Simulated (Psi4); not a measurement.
# C16H21B (SMILES C=C(C)[C@]12C[C@](B3/C=C\C=C/[C@H](C)/C=C\3)(C1)C2): levels of theory compared

Aim: a comparison of 6 runs (HF/def2-SVP, B2PLYP/STO-3G, B3LYP/3-21G, PBE0/6-31G, B3LYP/6-31G*, PBE0/def2-SVP) of C16H21B. 

The results are computed with Psi4 1.11.

2 further runs of the same task are left out: 2 set aside as unsound or not needed.

### Step 1. Starting point

The species is C16H21B (38 atoms), meant as a singlet with charge 0. SMILES: `C=C(C)[C@]12C[C@](B3/C=C\C=C/[C@H](C)/C=C\3)(C1)C2`. Geometry: relaxed at GFN2-xTB. This is one conformer, not always the lowest.

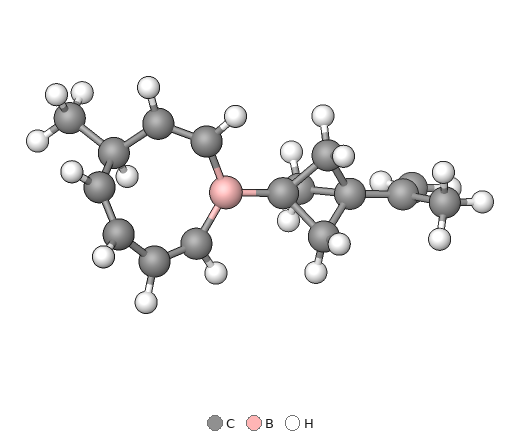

The structure, seen from a chosen angle (carbon grey, boron pink, hydrogen white).

### Step 2. The energy at HF/def2-SVP (density fitting) (run 1)

Input file calc.py:

```python
import psi4

psi4.set_memory(3300000000)
psi4.set_num_threads(1)
psi4.set_output_file('psi4.out', False)

molecule = psi4.geometry("""
0 1
C
C 1 1.324694
C 2 1.499005 1 123.15471
C 2 1.481943 1 121.67566 3 179.93865
C 4 1.535768 2 127.77562 1 2.94094
C 5 1.558503 4 75.19623 2 -179.88415
B 6 1.573345 5 124.94961 4 -179.90134
C 7 1.543007 6 115.6937 5 80.42793
C 8 1.352414 7 131.3024 6 158.52337
C 9 1.439732 8 129.53793 7 12.75989
C 10 1.337366 9 127.14612 8 40.33358
C 11 1.495167 10 124.41721 9 -2.23061
C 12 1.524013 11 112.5229 10 148.61139
C 12 1.500043 11 101.51092 10 -90.46661
C 14 1.336529 12 123.13188 11 84.76725
C 4 1.541437 2 127.06494 1 123.31287
C 4 1.542518 2 127.02367 1 -117.50592
H 1 1.076627 2 121.59696 4 -0.1483
H 1 1.077306 18 116.45456 2 -179.97077
H 3 1.089485 2 110.05871 1 121.28954
H 3 1.089671 20 107.79114 2 -120.00003
H 3 1.08684 20 108.93345 21 -118.02811
H 5 1.088383 4 117.0766 2 -67.82238
H 5 1.088328 23 110.98114 4 -137.89577
H 8 1.087954 9 113.41744 10 -178.76013
H 9 1.088371 8 117.79193 25 3.8175
H 10 1.084577 11 117.95011 12 -175.89982
H 11 1.082153 10 119.53266 27 4.62405
H 12 1.093213 11 109.46368 28 -155.23629
H 13 1.088577 12 110.7736 29 -179.84218
H 13 1.087906 30 108.44364 12 121.24642
H 13 1.087778 31 108.48861 30 -117.64691
H 14 1.084267 15 121.55473 7 179.17169
H 15 1.085723 14 116.11386 33 -3.82736
H 16 1.088548 4 116.3209 2 -67.3332
H 16 1.088714 35 110.81667 4 -137.14175
H 17 1.088592 4 116.24983 2 67.4766
H 17 1.088852 37 110.95418 4 136.82026
symmetry c1
no_reorient
no_com
""")

psi4.set_options({
    'puream': True,
    'e_convergence': 1e-09,
    'd_convergence': 1e-08,
    'scf_type': 'df',
})

E = psi4.energy('scf/def2-SVP')
print('E =', round(E, 9))
for k, v in sorted(psi4.core.scalar_variables().items()):
    print(f'{k:45s} {v:18.10f}')
```

Started as:

```bash
$ python calc.py
```

psi4.out:

```text
[...]
  Running in c1 symmetry.
[...]
  Nuclear repulsion = 1113.297474396674488
[...]
  Multiplicity = 1
[...]
  Nalpha       = 61
  Nbeta        = 61
[...]
    Number of basis functions: 343
[...]
   @DF-RHF iter   1:  -641.79355347594174    2.94410e-01   2.16186e-03 ADIIS/DIIS
[...]
   @DF-RHF iter  13:  -642.18948932845797   -8.94715e-11   8.88166e-09 DIIS
[...]
  @DF-RHF Final Energy:  -642.18948932845797
   => Energetics <=
    Nuclear Repulsion Energy =           1113.2974743966744882
    One-Electron Energy =               -3078.7805563886331583
    Two-Electron Energy =                1323.2935926635007036
    Total Energy =                       -642.1894893284579666
[...]
 Multipole Moments:
 ------------------------------------------------------------------------------------
     Multipole            Electronic (a.u.)      Nuclear  (a.u.)        Total (a.u.)
 ------------------------------------------------------------------------------------
 L = 1.  Multiply by 2.5417464519 to convert [e a0] to [Debye]
 Dipole X            :         -2.1920679            2.2504990            0.0584311
 Dipole Y            :          3.7505603           -3.0967241            0.6538362
 Dipole Z            :          4.0548920           -3.6149210            0.4399710
 Magnitude           :                                                    0.7902471
[...]
```

On the terminal:

```text
E = -642.189489328
CURRENT ENERGY                                   -642.1894893285
CURRENT REFERENCE ENERGY                         -642.1894893285
DD SOLVATION ENERGY                                 0.0000000000
HF KINETIC ENERGY                                 639.2871840329
HF POTENTIAL ENERGY                             -1281.4766733614
HF TOTAL ENERGY                                  -642.1894893285
HF VIRIAL RATIO                                     2.0045399085
NUCLEAR REPULSION ENERGY                         1113.2974743967
ONE-ELECTRON ENERGY                             -3078.7805563886
PCM POLARIZATION ENERGY                             0.0000000000
PE ENERGY                                           0.0000000000
SCF ITERATION ENERGY                             -642.1894893285
SCF ITERATIONS                                     13.0000000000
SCF TOTAL ENERGY                                 -642.1894893285
TWO-ELECTRON ENERGY                              1323.2935926635
```

Run time: 33 s. Hardware: 1 thread of Intel Xeon Platinum 8375C at 2.90GHz (Ice Lake), shared host; peak memory 1.9 GiB.

### Step 3. A single-point energy at B2PLYP/STO-3G (density fitting for correlation) (run 2)

Input file c16h21b.in:

```
memory 3300 mb

molecule {
  C     -8.90378479     2.09799284     2.11585075
  C     -7.89994337     0.73665304     0.27041981
  C     -9.43973001    -0.47150557    -1.77741970
  C     -5.13825982     0.30653247     0.09516661
  C     -3.08153860     1.18321422     1.94556753
  C     -1.62561800    -0.25908145    -0.16960292
  B      1.32067290    -0.65072719    -0.24608014
  C      2.35329484    -2.80592204     1.42457004
  C      4.53727022    -4.12852246     1.31258487
  C      6.79197805    -3.63027727    -0.12625260
  C      7.88183980    -1.38554719    -0.52676116
  C      6.85978142     1.07599116     0.41101543
  C      8.93778096     2.98253585     0.99514867
  C      5.21515278     1.86856119    -1.75748309
  C      2.83065856     1.08530751    -2.03984597
  C     -3.76291715    -2.25988568     0.01224543
  C     -3.36282433     1.15443369    -2.05558739
  H     -7.75239356     2.94271932     3.56500613
  H    -10.90954010     2.42039901     2.24826386
  H     -8.83040672     0.21803660    -3.61916568
  H     -9.17182354    -2.51299560    -1.74977301
  H    -11.43754847    -0.05907284    -1.53901185
  H     -2.73133455     3.20633611     2.06613206
  H     -3.07826937     0.32268963     3.81352401
  H      0.97360580    -3.61468703     2.71655689
  H      4.65581274    -5.87697266     2.38914294
  H      7.77106405    -5.30512264    -0.78727880
  H      9.61386828    -1.28474920    -1.60927187
  H      5.68975749     0.74411746     2.08096641
  H     10.10408213     3.32211963    -0.66501352
  H     10.14457896     2.28460330     2.50611699
  H      8.11527766     4.76980102     1.59069586
  H      6.11929224     3.07411197    -3.14580818
  H      1.82436050     1.82379358    -3.66820407
  H     -3.84874851    -3.39644256     1.72465855
  H     -4.05402946    -3.42815216    -1.65604259
  H     -3.07619067     3.18193975    -2.25278031
  H     -3.63532284     0.26771750    -3.89225000
  units bohr
  symmetry c1
  no_reorient
  no_com
}

set basis STO-3G
set puream true
set e_convergence 1e-09
set d_convergence 1e-08
set scf_type pk
set dft_radial_points 99
set dft_spherical_points 590
set num_frozen_docc 17

energy_value, wavefunction = energy('b2plyp', return_wfn=True)
print_variables()
```

Started as:

```bash
$ psi4 -n 1 c16h21b.in c16h21b.out
```

c16h21b.out:

```text
[...]
  Running in c1 symmetry.
[...]
  Nuclear repulsion = 1113.297487422797985
[...]
  Multiplicity = 1
[...]
  Nalpha       = 61
  Nbeta        = 61
[...]
    Number of basis functions: 106
[...]
   @RKS iter   1:  -637.73996078286950   -9.83922e+00   2.24030e-03 ADIIS/DIIS
[...]
   @RKS iter  12:  -637.78379807983879   -6.82121e-12   4.22374e-09 DIIS
[...]
  @RKS Final Energy:  -637.78379807983879
   => Energetics <=
    Nuclear Repulsion Energy =           1113.2974874227979853
    One-Electron Energy =               -3075.8752081763050228
    Two-Electron Energy =                1372.1236250110137007
    DFT Exchange-Correlation Energy =     -47.3297023373455588
    Empirical Dispersion Energy =           0.0000000000000000
    VV10 Nonlocal Energy =                  0.0000000000000000
    Total Energy =                       -637.7837980798389026
[...]
 Multipole Moments:
 ------------------------------------------------------------------------------------
     Multipole            Electronic (a.u.)      Nuclear  (a.u.)        Total (a.u.)
 ------------------------------------------------------------------------------------
 L = 1.  Multiply by 2.5417464519 to convert [e a0] to [Debye]
 Dipole X            :        -15.5154653           16.2482999            0.7328346
 Dipole Y            :         14.7699430          -14.8505639           -0.0806209
 Dipole Z            :          0.2489762           -0.3362390           -0.0872628
 Magnitude           :                                                    0.7424022
[...]
```

It took 2.4 min on 1 thread of Intel Xeon Platinum 8375C at 2.90GHz (Ice Lake), shared host; peak memory 1.9 GiB.

Runs 3 to 4 aren't shown in full; the table further down has their settings and results.

### Step 4. Energy and gradient at B3LYP/6-31G(d) (density fitting, spherical functions) (run 5)

Input file job.inp:

```
memory 3300 mb

molecule {
  0 1
  C     -8.90378479     2.09799284     2.11585075
  C     -7.89994337     0.73665304     0.27041981
  C     -9.43973001    -0.47150557    -1.77741970
  C     -5.13825982     0.30653247     0.09516661
  C     -3.08153860     1.18321422     1.94556753
  C     -1.62561800    -0.25908145    -0.16960292
  B      1.32067290    -0.65072719    -0.24608014
  C      2.35329484    -2.80592204     1.42457004
  C      4.53727022    -4.12852246     1.31258487
  C      6.79197805    -3.63027727    -0.12625260
  C      7.88183980    -1.38554719    -0.52676116
  C      6.85978142     1.07599116     0.41101543
  C      8.93778096     2.98253585     0.99514867
  C      5.21515278     1.86856119    -1.75748309
  C      2.83065856     1.08530751    -2.03984597
  C     -3.76291715    -2.25988568     0.01224543
  C     -3.36282433     1.15443369    -2.05558739
  H     -7.75239356     2.94271932     3.56500613
  H    -10.90954010     2.42039901     2.24826386
  H     -8.83040672     0.21803660    -3.61916568
  H     -9.17182354    -2.51299560    -1.74977301
  H    -11.43754847    -0.05907284    -1.53901185
  H     -2.73133455     3.20633611     2.06613206
  H     -3.07826937     0.32268963     3.81352401
  H      0.97360580    -3.61468703     2.71655689
  H      4.65581274    -5.87697266     2.38914294
  H      7.77106405    -5.30512264    -0.78727880
  H      9.61386828    -1.28474920    -1.60927187
  H      5.68975749     0.74411746     2.08096641
  H     10.10408213     3.32211963    -0.66501352
  H     10.14457896     2.28460330     2.50611699
  H      8.11527766     4.76980102     1.59069586
  H      6.11929224     3.07411197    -3.14580818
  H      1.82436050     1.82379358    -3.66820407
  H     -3.84874851    -3.39644256     1.72465855
  H     -4.05402946    -3.42815216    -1.65604259
  H     -3.07619067     3.18193975    -2.25278031
  H     -3.63532284     0.26771750    -3.89225000
  units bohr
  symmetry c1
}

set puream true
set e_convergence 1e-09
set d_convergence 1e-08
set scf_type df
set dft_radial_points 99
set dft_spherical_points 590

e, wfn = gradient('b3lyp/6-31G*', return_wfn=True)
oeprop(wfn, 'QUADRUPOLE', 'WIBERG_LOWDIN_INDICES', 'MULLIKEN_CHARGES', title='B3LYP')
```

Started as:

```bash
$ psi4 -i job.inp -o job.out -n 1
```

job.out:

```text
[...]
  Running in c1 symmetry.
[...]
  Nuclear repulsion = 1113.297487422797758
[...]
  Multiplicity = 1
[...]
  Nalpha       = 61
  Nbeta        = 61
[...]
    Number of basis functions: 280
[...]
   @DF-RKS iter   1:  -645.99020758409495    1.60477e-01   4.85296e-03 ADIIS/DIIS
[...]
   @DF-RKS iter  13:  -647.04749663544237   -2.63753e-11   7.58855e-09 DIIS
[...]
  @DF-RKS Final Energy:  -647.04749663544237
   => Energetics <=
    Nuclear Repulsion Energy =           1113.2974874227977580
    One-Electron Energy =               -3082.3987313527459264
    Two-Electron Energy =                1402.1698387178309986
    DFT Exchange-Correlation Energy =     -80.1160914233253010
    Empirical Dispersion Energy =           0.0000000000000000
    VV10 Nonlocal Energy =                  0.0000000000000000
    Total Energy =                       -647.0474966354424851
[...]
 Multipole Moments:
 ------------------------------------------------------------------------------------
     Multipole            Electronic (a.u.)      Nuclear  (a.u.)        Total (a.u.)
 ------------------------------------------------------------------------------------
 L = 1.  Multiply by 2.5417464519 to convert [e a0] to [Debye]
 Dipole X            :          4.8516762           -4.0598369            0.7918392
 Dipole Y            :         -3.4716764            3.3448350           -0.1268414
 Dipole Z            :         -0.3455176            0.2277919           -0.1177257
 Magnitude           :                                                    0.8105291
 L = 2.  Multiply by 1.3450342976 to convert [e a0^2] to [Debye ang]
 Quadrupole XX       :      -4689.0035995         4617.0396016          -71.9639980
 Quadrupole XY       :        192.4591422         -191.7353889            0.7237533
[...]
```

Wall time 7.3 min (1 thread of Intel Xeon Platinum 8375C at 2.90GHz (Ice Lake), shared host); peak memory 2.9 GiB.

### Step 5. A single-point energy at PBE0/def2-SVP (density fitting) (run 6)

Input file input.dat:

```
memory 3300 mb

molecule {
  C     -4.711680     1.110210     1.119660
  C     -4.180470     0.389820     0.143100
  C     -4.995290    -0.249510    -0.940570
  C     -2.719050     0.162210     0.050360
  C     -1.630680     0.626130     1.029550
  C     -0.860240    -0.137100    -0.089750
  B      0.698870    -0.344350    -0.130220
  C      1.245310    -1.484830     0.753850
  C      2.401020    -2.184720     0.694590
  C      3.594160    -1.921060    -0.066810
  C      4.170890    -0.733200    -0.278750
  C      3.630040     0.569390     0.217500
  C      4.729670     1.578290     0.526610
  C      2.759740     0.988800    -0.930020
  C      1.497920     0.574320    -1.079440
  C     -1.991250    -1.195880     0.006480
  C     -1.779530     0.610900    -1.087770
  H     -4.102390     1.557220     1.886520
  H     -5.773080     1.280820     1.189730
  H     -4.672850     0.115380    -1.915180
  H     -4.853520    -1.329820    -0.925940
  H     -6.052490    -0.031260    -0.814410
  H     -1.445360     1.696720     1.093350
  H     -1.628950     0.170760     2.018030
  H      0.515210    -1.912810     1.437540
  H      2.463750    -3.109960     1.264280
  H      4.112270    -2.807350    -0.416610
  H      5.087440    -0.679860    -0.851590
  H      3.010890     0.393770     1.101200
  H      5.346850     1.757990    -0.351910
  H      5.368280     1.208960     1.326180
  H      4.294420     2.524070     0.841760
  H      3.238190     1.626750    -1.664690
  H      0.965410     0.965110    -1.941130
  H     -2.036670    -1.797320     0.912650
  H     -2.145300    -1.814100    -0.876340
  H     -1.627850     1.683810    -1.192120
  H     -1.923730     0.141670    -2.059690
  symmetry c1
  no_reorient
  no_com
}

set {
  reference rks
  puream true
  e_convergence 1e-09
  d_convergence 1e-08
  scf_type df
  dft_radial_points 99
  dft_spherical_points 590
}

e_tot, wfn = energy("pbe0/def2-SVP", return_wfn=True)
print_variables()
```

Started as:

```bash
$ psi4 input.dat output.dat -n 1
```

output.dat:

```text
[...]
  Running in c1 symmetry.
[...]
  Nuclear repulsion = 1113.297487100285707
[...]
  Multiplicity = 1
[...]
  Nalpha       = 61
  Nbeta        = 61
[...]
    Number of basis functions: 343
[...]
   @DF-RKS iter   1:  -644.79805232693354    7.26331e-01   3.85262e-03 DIIS/ADIIS
[...]
   @DF-RKS iter  13:  -645.81555725369265   -4.17231e-11   6.86953e-09 DIIS
[...]
  @DF-RKS Final Energy:  -645.81555725369265
   => Energetics <=
    Nuclear Repulsion Energy =           1113.2974871002857071
    One-Electron Energy =               -3080.8228951340774984
    Two-Electron Energy =                1396.0917927253669859
    DFT Exchange-Correlation Energy =     -74.3819419452678687
    Empirical Dispersion Energy =           0.0000000000000000
    VV10 Nonlocal Energy =                  0.0000000000000000
    Total Energy =                       -645.8155572536926456
[...]
 Multipole Moments:
 ------------------------------------------------------------------------------------
     Multipole            Electronic (a.u.)      Nuclear  (a.u.)        Total (a.u.)
 ------------------------------------------------------------------------------------
 L = 1.  Multiply by 2.5417464519 to convert [e a0] to [Debye]
 Dipole X            :        -15.4715067           16.2482999            0.7767932
 Dipole Y            :         14.7322193          -14.8505639           -0.1183446
 Dipole Z            :          0.2155204           -0.3362390           -0.1207186
 Magnitude           :                                                    0.7949755
[...]
```

Run time: 7.4 min. Hardware: 1 thread of Intel Xeon Platinum 8375C at 2.90GHz (Ice Lake), shared host; peak memory 3 GiB.

### Step 6. The series

```
run                                                level  integrals  integral approximation  energy (Eh)  dipole moment (D)  HOMO energy (eV)  LUMO energy (eV)  wall time
  1                        HF/def2-SVP (density fitting)         df       program's default  -642.189489               2.01             -8.76              2.01       33 s
  2      B2PLYP/STO-3G (density fitting for correlation)         pk                    none  -638.099098                  –             -5.78              2.36    2.4 min
  3                                          B3LYP/3-21G     direct                    none  -643.529050               2.00             -6.33             -1.42    6.4 min
  4                                           PBE0/6-31G     direct                    none  -646.114306               2.05             -6.56             -1.31    8.3 min
  5  B3LYP/6-31G* (density fitting, spherical functions)         df       program's default  -647.047497               2.06             -6.27             -1.43    7.3 min
  6                      PBE0/def2-SVP (density fitting)         df       program's default  -645.815557               2.02             -6.77             -1.60    7.4 min
```

### Step 7. What came out

```
            quantity          value
 run 6: total energy  -645.81556 Eh
run 6: dipole moment         2.02 D
  run 6: HOMO energy       -6.77 eV
  run 6: LUMO energy       -1.60 eV
run 6: HOMO–LUMO gap        5.17 eV
```

Over runs 1, 3, 4, 5, 6 the dipole moment (its size) runs from 2.00 D (B3LYP/3-21G) to 2.06 D (B3LYP/6-31G*). The HOMO–LUMO gap runs from 4.84 eV (B3LYP/6-31G*) to 10.77 eV (HF/def2-SVP). The two ends differ in method and basis. Totals of different functionals can't be ranked against each other. In run 2 the basis is minimal, so the values are rough. All runs together took 32 min, the longest 8.3 min.
